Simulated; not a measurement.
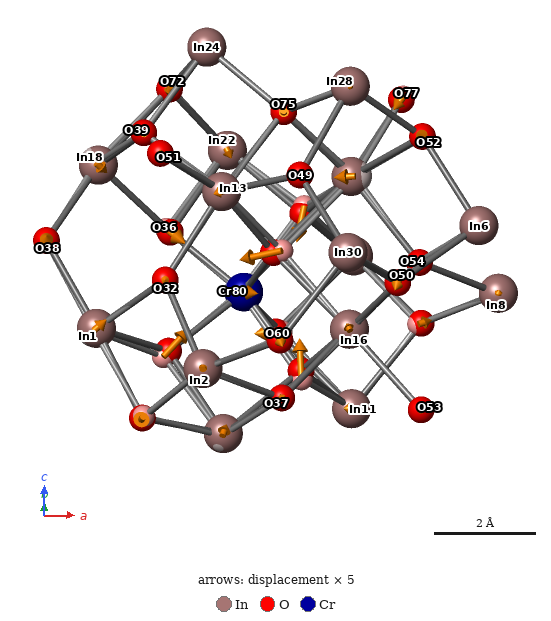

A relaxation of a defect cell of composition In₃₁O₄₈Cr. The starting structure is drawn faded, the final one solid; orange arrows show the displacements, 5 times their true length.

A ball-and-stick model of the atoms within 5.0 Å of the atom that moves most (axes of the cell of the calculation (origin shifted)), seen from a free direction.

The atoms of the start lie slightly off their symmetric places, so part of the fall in energy undoes that.

Computed with DFT, PBEsol, PAW, plane waves. Set-up: plane-wave cutoff 420 eV; k-point mesh 1 × 1 × 1; mesh shifted by (0.25, 0.25, 0.25); collinear spin; atoms relaxed in a fixed cell; force threshold 0.03 eV/Å; at most 80 steps.

Q: Which element moves most?

A: Oxygen: up to 0.19 Å, against 0.09 Å for indium.

Q: Describe the change and its energy.

A: After 4 geometry steps the energy has fallen by 1.173 eV per cell of the calculation. Largest force component: 0.99 eV/Å at the start, 0.007 eV/Å at the end. The largest move is that of an O atom, 0.19 Å along [−3 1 −1]. Largest moves by element: O 0.19 Å, In 0.09 Å, Cr 0.08 Å. The cell doesn't change. Among the contacts that change: Cr–O 2.238 → 2.045 Å, Cr–O 2.215 → 2.047 Å, Cr–O 2.136 → 2.019 Å, In–O 2.147 → 2.247 Å. Bond angles that change, for instance: O–Cr–O 136.1° → 145.6°, In–O–Cr 123.1° → 132.2°, In–O–In 126.9° → 120.4°.

Timing: the PBEsol relaxation behind this (80 atoms in its input) needed 8.6 s on one NVIDIA GB200 GPU, with 8 threads of Arm Neoverse V2. Command: `dft run in.yaml --threads 8 --pin off --max-ram 118750MiB --runs-dir r --events-out ev --progress --plain --backend cuda --devices 0, --max-vram 170GiB`. The host was shared, and the program was a development build.
